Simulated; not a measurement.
**LaHg: single-point calculation**

LaHg (2 atoms in the cell), computed with DFT r2SCAN, scalar-relativistic, plane waves, PAW, no spin polarisation.

Figures and captions count atoms from 1; the log counts them from 0 in places.

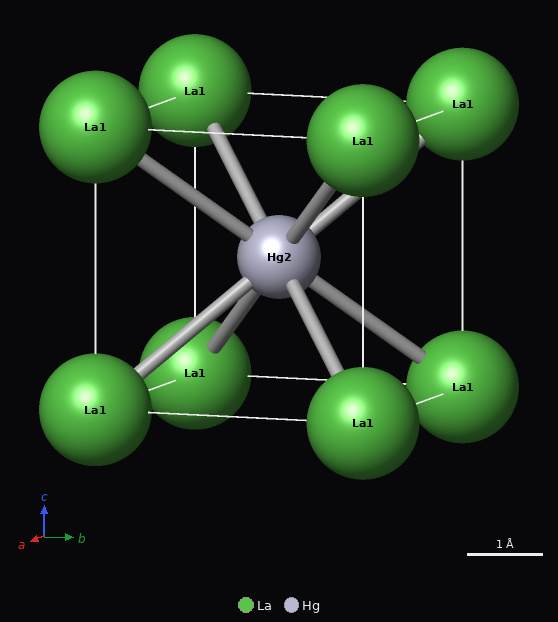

The structure as given in the input (ball-and-stick view of the cell of the calculation, seen slightly off an axis; atoms are numbered from 1 in the order of the input). An atom can appear more than once, as a periodic image.

**Input**
```yaml
crystal:
  lattice:
    - [3.8369977981, 0.0, 0.0]
    - [0.0, 3.8369977981, 0.0]
    - [0.0, 0.0, 3.8369977981]
  atoms:
    - { symbol: La, position: [0.0, 0.0, 0.0] }
    - { symbol: Hg, position: [0.5, 0.5, 0.5] }
basis:
  ecutwfc: 500
  ecutrho_ratio: 4
kpoints:
  mp_grid: { grid: [10, 10, 10] }
hamiltonian:
  xc: r2scan
scf:
  occupations: { method: gaussian, width: 0.05 }
output:
  forces: true
  stress: true
  eigenvalues: true
```

Run as:
```bash
dft run input.yaml --threads 4 --pin off --max-ram 9216MiB --backend cpu --events-out ev --progress --plain --runs-dir out
```

**The program's output**
```
Engine: dft, aarch64-unknown-linux-gnu
Pseudopotentials: kind: paw
Pseudopotential: La, paw, valence charge 11, recommended cutoff 500 eV (meta_gga), La.paw
Pseudopotential: Hg, paw, valence charge 20, recommended cutoff 500 eV (meta_gga), Hg.paw
Functional definition: r2SCAN
  parameter k0 = 0.174
  parameter k1 = 0.065
  parameter a1 = 4.9479
  exchange = r2scan_x(k0 = k0, k1 = k1, a1 = a1)
  correlation = r2scan_c
Crystal: 2 atoms, lattice volume = 56.490 Å³
Basis set: ecut = 500 eV, 1365 PW (Γ), exchange–correlation on 120×120×120 points (64 copies of the dense FFT grid, shifted against one another)
Bands: 20, of which v1, the nominal top of the filled ones, is band 16 counted from 1 (15 counted from 0)
Symmetry: 48 space group operations
Space group: Pm-3m (ITA 221), of the structure as read, at distance tolerance 3.8e-5 Å
k-points: 56 of 1000
Non-local potential: La, projectors of the file, l = 0: 3, l = 1: 2, l = 2: 2, l = 3: 3
Non-local potential: Hg, projectors of the file, l = 0: 3, l = 1: 2, l = 2: 2, l = 3: 1
PAW form: soft (Blöchl's): semilocal exchange-correlation on the pseudo side does not see the compensation charge
PAW frozen core: La, regenerated for the run's functional (the file was generated under x = pbe(κ = 0.804, μ = 0.2195149727645171), c = pbe(β = 0.06672455060314922))
PAW frozen core: Hg, regenerated for the run's functional (the file was generated under x = pbe(κ = 0.804, μ = 0.2195149727645171), c = pbe(β = 0.06672455060314922))
PAW one-centre angular grid: La, 974 points (default); XC on 160 Gauss nodes
PAW one-centre angular grid: Hg, 590 points (default); XC on 160 Gauss nodes
Initial density: superposition of atomic densities (neutral atoms: chi_scale 0, normalization atom), corrected by the library's trained network
Initial wavefunctions: pseudopotential atomic-orbital guess
Functional: x = r2scan, c = r2scan; τ floored in thin density (d = 2e-4 eV/Å³)
SCF iter   1: F=—  HF=-20093.573010 eV  |F-HF|=—  |Δ(HF+E_count)|=         —  Δρ=9.35e-3  dr2=1.14e-1  dr2_τ=6.36e-3  ethr=1.77e-3  ⟨swp⟩=4.9  Hψ=4356  notcnv=0
preconditioner: auto → Kerker (q_TF=auto, 2.469 Å⁻¹)  [metal: Δε(μ)=0.019 eV  Ē_g=11.071 eV  σ=0.050 eV  W_gap=0.21  n_scr=18 (ndim 8)  ℏωp=22.6 eV  f_vac=0.000  D(μ)=3.31/eV (n_scr^D=26)]
SCF iter   2: F=—  HF=-20093.626054 eV  |F-HF|=—  |Δ(HF+E_count)|=   5.30e-2  Δρ=5.52e-3  dr2=4.70e-2  dr2_τ=7.27e-4  ethr=3.66e-4  ⟨swp⟩=3.9  Hψ=2567  notcnv=0  defer=6
SCF iter   3: F=—  HF=-20093.617605 eV  |F-HF|=—  |Δ(HF+E_count)|=   8.45e-3  Δρ=1.39e-3  dr2=1.76e-3  dr2_τ=1.81e-4  ethr=1.52e-4  ⟨swp⟩=3.1  Hψ=2041  notcnv=0  defer=6
SCF iter   4: F=—  HF=-20093.617905 eV  |F-HF|=—  |Δ(HF+E_count)|=   3.01e-4  Δρ=5.06e-4  dr2=2.85e-4  dr2_τ=3.14e-6  ethr=5.67e-6  ⟨swp⟩=2.5  Hψ=2220  notcnv=0  defer=6
SCF iter   5: F=—  HF=-20093.617937 eV  |F-HF|=—  |Δ(HF+E_count)|=   3.13e-5  Δρ=1.48e-4  dr2=1.53e-5  dr2_τ=8.37e-7  ethr=9.18e-7  ⟨swp⟩=2.5  Hψ=1785  notcnv=0  defer=6
SCF iter   6: F=—  HF=-20093.617942 eV  |F-HF|=—  |Δ(HF+E_count)|=   5.36e-6  Δρ=3.25e-5  dr2=7.29e-7  dr2_τ=2.15e-7  ethr=4.94e-8  ⟨swp⟩=2.1  Hψ=1789  notcnv=0  defer=6
SCF iter   7: F=—  HF=-20093.617942 eV  |F-HF|=—  |Δ(HF+E_count)|=   1.12e-7  Δρ=1.42e-5  dr2=1.11e-7  dr2_τ=2.73e-9  ethr=3.23e-10  ⟨swp⟩=7.3  Hψ=5987  notcnv=0
SCF iter   8: F=-20093.617942 eV  HF=-20093.617942 eV  |F-HF|=6.02e-9  |Δ(HF+E_count)|=   1.62e-7  Δρ=3.48e-6  dr2=5.13e-9  dr2_τ=2.66e-10  ethr=3.23e-10  ⟨swp⟩=5.2  Hψ=4756  notcnv=0
SCF 1 converged in 8 iterations: F = -20093.617942 eV  dr2 = 5.13e-9
  greatest PAW one-centre occupation: 1.001 electrons in one spin orbital (limit 2), on the Hg atom at site 1 (counted from 0), in its partial waves of l = 0
SCF converged after 8 iterations
Free energy (F): -20093.617942 eV
Harris-Foulkes:  -20093.617942 eV  (|F-HF|=6.02e-9)
Internal energy: -20093.613595 eV  (E = F + TS)
E sigma→0 (E₀):  -20093.615769 eV
Entropy (-TS):   -0.004347 eV (-2.174 meV/atom)
Fermi energy:    14.084063 eV
--- Per-component energies (eV) ---
  E_band       = -459.681748
  E_kinetic    = 797.264148
  E_local      = -3264.543955  (includes V_loc(G=0)·N_el)
  E_nonlocal   = 164.951148
  E_hartree    = 1394.176351
  E_xc         = -341.921940
  E_vxc        = -452.952570  (∫ρ·V_xc dr)
  E_paw        = -15407.575447  (= ΣΔE_a)
  E_vpaw       = -521.478197  (= ΣTr[D̂ρ^β])
  E_aug_tail   = 0.000395  (compensation charges beyond the density's cutoff)
  E_vtau       = 28.726733  (kinetic-family band-sum trace: ∫τ·v_τ [+ j·A + Jᵃ·Aᵃ] dr)
  E_ewald      = -3435.883879
  E_core_change = -0.080415  (= ΣΔE_core)
  E_smearing   = -0.004347  (= −TS)
  E_closure    = -0.000000  (closes the sum)
  Σ components = -20093.617942   (vs F -20093.617942, Δ=0.00e0)
--- Forces (eV/Å), atoms counted from 1 ---
  atom   1  La    -0.00000000     0.00000000     0.00000000
  atom   2  Hg     0.00000000    -0.00000000    -0.00000000
  max |Σ_I F_I| component: 8.81e-29 eV/Å
--- Stress (GPa, compression-positive) ---
        3.012968       0.000000       0.000000
        0.000000       3.012968       0.000000
        0.000000       0.000000       3.012968
  P = ⅓ Tr σ = 3.0130 GPa (30.130 kbar)
--- Band table (eV; the first three rows and the last of 56) ---
  k-point 0: bands = ["-103.8531", "-51.6396", "-51.6396", "-51.6396", "-20.3081", "-3.3229", "-3.3229", "-3.3229", "5.9372", "5.9372", "6.4173", "6.4173", "6.4173", "6.5817", "14.0706", "14.0706", "15.7371", "15.7371", "15.7371", "15.8813"]
  k-point 1: bands = ["-103.8531", "-51.6398", "-51.6396", "-51.6396", "-20.3027", "-3.3986", "-3.3187", "-3.3187", "5.9486", "5.9892", "6.4157", "6.4157", "6.4210", "6.7448", "14.0591", "14.1066", "15.6406", "15.7132", "15.7132", "15.8730"]
  k-point 2: bands = ["-103.8531", "-51.6402", "-51.6396", "-51.6396", "-20.2886", "-3.5897", "-3.3076", "-3.3076", "5.9787", "6.1232", "6.4120", "6.4120", "6.4306", "7.2076", "13.9080", "14.0281", "15.4963", "15.6077", "15.6077", "15.8510"]
  k-point 55: bands = ["-103.8531", "-51.6411", "-51.6411", "-51.6411", "-20.1494", "-3.8222", "-3.8222", "-3.8222", "6.3700", "6.3700", "6.3700", "6.7901", "6.7901", "11.0894", "11.6615", "11.6615", "11.6615", "15.9297", "15.9297", "15.9297"]
```

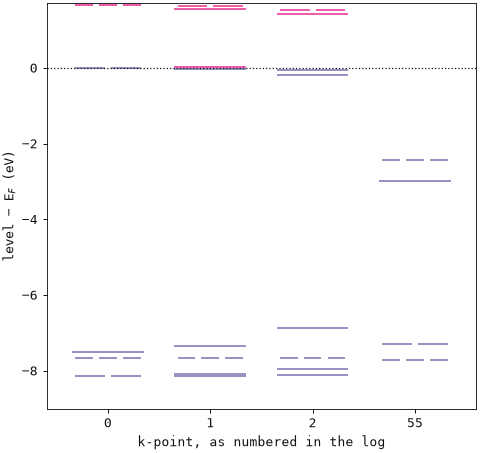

Kohn–Sham levels near the Fermi level (dotted) at the few k-points that the log prints; levels within 0.02 eV of each other stand side by side. The system is metallic on the full mesh.

**Results in brief**

| quantity | value |
| --- | --- |
| outcome | converged |
| space group (tolerance 0.01 Å) | Pm-3m (221) |
| electrons treated | 31 |
| free energy | −20093.6179 eV |
| Fermi energy | 14.084 eV |
| gap on the k-point mesh | none (metallic) |
| pressure | 3.01 GPa |
| largest force (length of the vector) | under 0.001 eV/Å |
| hardware | 4 threads of Arm Neoverse V1, 24 GiB of memory available, shared host |
| wall time | 3.2 s (CPU time 12 s) |
| peak memory | 0.52 GiB |

**Remarks**

Spin–orbit coupling is left out, which matters for Hg.
